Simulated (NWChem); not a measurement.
# H2Li2O2 ((LiOH)2 ring) at OLYP/LANL2DZ

What is the energy change on altering one bond length of H2Li2O2 ((LiOH)2 ring) at OLYP/LANL2DZ? 

The results are computed with NWChem 7.3.0.

### 1 Starting point

The species is H2Li2O2 (6 atoms), typed as a singlet with charge 0. The shape comes from GFN2-xTB, which is rough for such elements, and wasn't checked as a minimum.

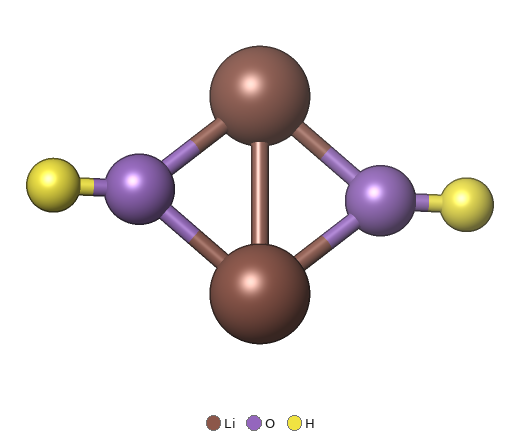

Viewed from a chosen angle; lithium brown, oxygen purple, hydrogen yellow.

### 2 Energy and one-electron properties at OLYP/LANL2DZ

File h2li2o2.nw:

```
start h2li2o2
memory 2200 mb

geometry units angstrom noautosym nocenter noautoz
 Li     0.807460    -0.194960     0.749300
 O     -0.356790     1.105830     0.672450
 Li    -0.805350     0.196950    -0.750290
 O      0.357390    -1.105580    -0.672660
 H     -0.608920     1.893940     1.149240
 H      0.606200    -1.896180    -1.148040
end

basis spherical
 * library "lanl2dz ecp"
end

dft
 xc optx lyp
 grid coarse
 direct
end

property
 esp
 quadrupole
 mulliken
 moldenfile
 molden_norm janpa
end

task dft property
```

Started as:

```sh
$ nwchem h2li2o2.nw > h2li2o2.out
```

The log of the run, shortened:

```text
[...]
          Wavefunction type:  closed shell.
          No. of atoms     :     6
          No. of electrons :    24
[...]
          Charge           :     0
          Spin multiplicity:     1
[...]
          AO basis - number of functions:    40
[...]
              XC Information
              --------------
                        Slater Exchange Functional  1.052 local
                      OPTX     Exchange Functional  1.432 non-local
              Lee-Yang-Parr Correlation Functional  1.000
[...]
 d= 0,ls=0.0,diis     1   -166.6160703804 -2.24D+02  1.00D-01  1.60D+00     0.6
[...]
 d= 0,ls=0.0,diis    10   -166.8033447177 -6.27D-10  3.24D-07  1.61D-10     4.3
         Total DFT energy =     -166.803344717668
      One electron energy =     -345.212710544249
           Coulomb energy =      142.658902770460
    Exchange-Corr. energy =      -21.854084636289
 Nuclear repulsion energy =       57.604547692411
[...]
```

Run time: 5.1 s. Hardware: 1 thread of Intel Xeon at 2.80GHz (Skylake/Cascade Lake), shared host; peak memory 0.11 GiB.

Atomic charges (e):

| atom | Mulliken |
| --- | --- |
| Li1 | +0.600 |
| O2 | -0.931 |
| Li3 | +0.600 |
| O4 | -0.931 |
| H5 | +0.331 |
| H6 | +0.331 |

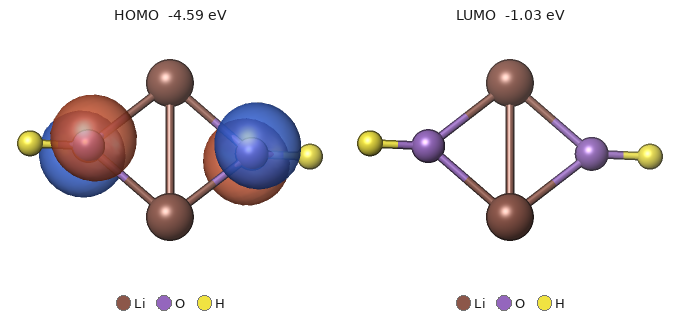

Frontier orbitals of this run, surfaces at ±0.2 Å^-3/2.

### 3 The distorted shape at the same level

File mymol.xyz:

```xyz
6

Li     0.782247    -0.116149     0.796979
O     -0.382003     1.184641     0.720129
Li    -0.830563     0.275761    -0.702611
O      0.332177    -1.026769    -0.624981
H     -0.608920     1.893940     1.149240
H      0.580987    -1.817369    -1.100361
```

File mymol.nw:

```
start mymol
memory total 2200 mb
geometry units angstroms noautosym nocenter noautoz
 load format xyz mymol.xyz
end
basis spherical
 Li library "lanl2dz ecp"
 O library "lanl2dz ecp"
 H library "lanl2dz ecp"
end
dft
 xc optx lyp
 grid coarse
 direct
end
property
 esp
 quadrupole
 mulliken
 moldenfile
 molden_norm janpa
end
task dft property
```

Started as:

```sh
$ nwchem mymol.nw > mymol.out
```

The log of the run, shortened:

```text
[...]
          Wavefunction type:  closed shell.
          No. of atoms     :     6
          No. of electrons :    24
[...]
          Charge           :     0
          Spin multiplicity:     1
[...]
          AO basis - number of functions:    40
[...]
              XC Information
              --------------
                        Slater Exchange Functional  1.052 local
                      OPTX     Exchange Functional  1.432 non-local
              Lee-Yang-Parr Correlation Functional  1.000
[...]
 d= 0,ls=0.0,diis     1   -166.6040482074 -2.25D+02  9.93D-02  1.60D+00     0.7
[...]
 d= 0,ls=0.0,diis    10   -166.7884101041 -9.47D-10  1.08D-06  3.74D-09     4.3
         Total DFT energy =     -166.788410104139
      One electron energy =     -346.236982117695
           Coulomb energy =      143.180950717992
    Exchange-Corr. energy =      -21.906280302927
 Nuclear repulsion energy =       58.173901598491
[...]
```

It took 4.8 s on 1 thread of Intel Xeon at 2.80GHz (Skylake/Cascade Lake), shared host; peak memory 0.19 GiB.

Atomic charges (e):

| atom | Mulliken |
| --- | --- |
| Li1 | +0.601 |
| O2 | -0.916 |
| Li3 | +0.601 |
| O4 | -0.930 |
| H5 | +0.313 |
| H6 | +0.331 |

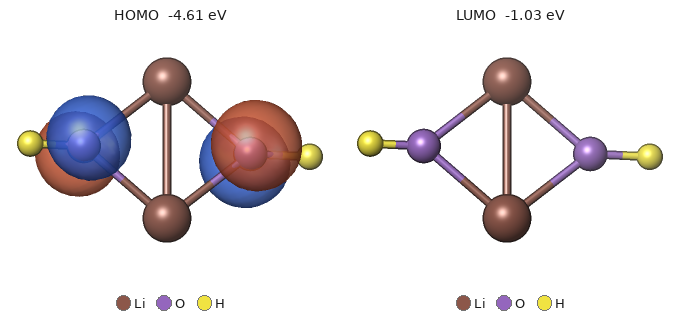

Frontier orbitals of this run, surfaces at ±0.2 Å^-3/2.

### 4 Outcome

At OLYP/LANL2DZ:

| quantity | value |
| --- | --- |
| first shape: total energy | -166.80334 Eh |
| first shape: dipole moment | 0.00 D |
| first shape: HOMO energy | -4.59 eV |
| first shape: LUMO energy | -1.03 eV |
| first shape: HOMO–LUMO gap | 3.55 eV |
| distorted shape: total energy | -166.78841 Eh |
| distorted shape: dipole moment | 0.00 D |
| distorted shape: HOMO energy | -4.61 eV |
| distorted shape: LUMO energy | -1.03 eV |
| distorted shape: HOMO–LUMO gap | 3.58 eV |
| energy change with the O2–H5 bond shortened from 0.955 to 0.859 Å | 0.406 eV |

In words: With the O2–H5 bond shortened from 0.955 to 0.859 Å the energy rises by 0.41 eV (9.4 kcal/mol). The first shape isn't relaxed at this level, so the change isn't measured from a minimum.
